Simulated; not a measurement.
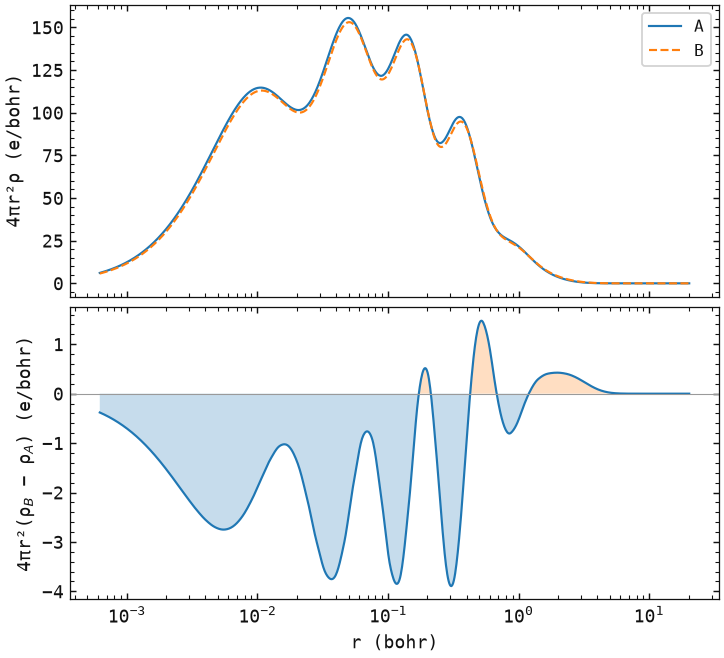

Two nuclei with the same 80 electrons, [Xe] 4f14 5d10 6s2, were computed: Pb²⁺; Tl⁺. Level of theory: scalar-relativistic Kohn-Sham, LDA (Slater exchange, Perdew-Wang correlation), spin-unpolarised, spherical densities, finite nucleus. Computed with the in-house radial solver.

The plot shows both radial densities and the radial density of run B less that of run A; on the logarithmic r axis, areas aren't charges.

Assign A and B and describe the change of the density.

A is Pb²⁺; B is Tl⁺. B holds 1.1 electrons more than A where the difference is positive (most at r = 0.52 bohr) and 1.1 electrons fewer where it is negative (most at r = 0.30 bohr), with no net change. The larger nuclear charge draws every shell in.

Of two timed runs behind this, the shorter took 5.3 s of wall time and the longer 6.2 s, on one thread (processor not recorded).
